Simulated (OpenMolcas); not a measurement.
**C3H12AlN (SMILES C[N+](C)(C)[AlH3-]): methods side by side**

The species is C3H12AlN (17 atoms), meant as a singlet with charge 0. As SMILES, `C[N+](C)(C)[AlH3-]`. The coordinates come from a PBE0-D4/def2-TZVP relaxation.

Each level gives the HOMO–LUMO gap (eV). The values are calculated.

```json
{"level": "HF/6-31G* (spherical functions)", "kind": "Hartree–Fock", "program": "OpenMolcas", "value (eV)": "14.08", "CPU time": "10 s"}
{"level": "revPBE/6-31G* (spherical functions)", "kind": "GGA", "program": "OpenMolcas", "value (eV)": "6.13", "CPU time": "66 s"}
{"level": "M06-L/6-31G* (spherical functions)", "kind": "meta-GGA", "program": "OpenMolcas", "value (eV)": "6.94", "CPU time": "82 s"}
{"level": "TPSS/6-31G* (spherical functions)", "kind": "meta-GGA", "program": "OpenMolcas", "value (eV)": "6.54", "CPU time": "85 s"}
{"level": "M06-2X/6-31G* (spherical functions)", "kind": "hybrid meta-GGA", "program": "OpenMolcas", "value (eV)": "9.81", "CPU time": "82 s"}
{"level": "PBE0/6-31G* (spherical functions)", "kind": "global hybrid", "program": "OpenMolcas", "value (eV)": "8.10", "CPU time": "67 s"}
{"level": "B3LYP/6-31G* (Cartesian functions)", "kind": "global hybrid", "program": "OpenMolcas", "value (eV)": "7.72", "CPU time": "71 s"}
{"level": "B2PLYP/6-31G* (spherical functions)", "kind": "double hybrid", "program": "OpenMolcas", "value (eV)": "10.38", "CPU time": "33 s"}
```

The values span 6.13 to 14.08 eV. Orbital gaps aren't excitation energies, and those of double hybrids come from the SCF part alone; they tend to grow with the share of exact exchange. CPU times are rough (shared hosts).

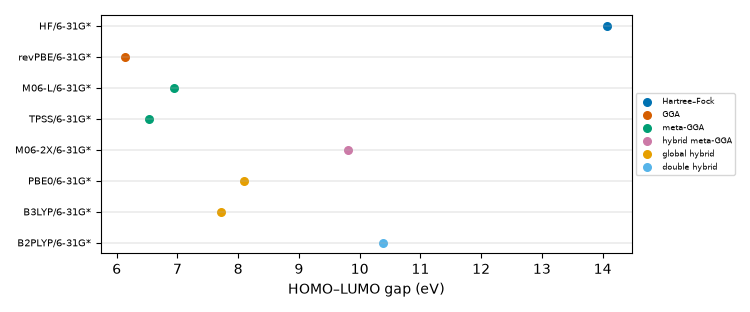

The values of the table, level by level.

Hardware for the timed runs behind this: one thread of Intel Xeon 6975P-C (Granite Rapids). The machines were shared with other jobs.
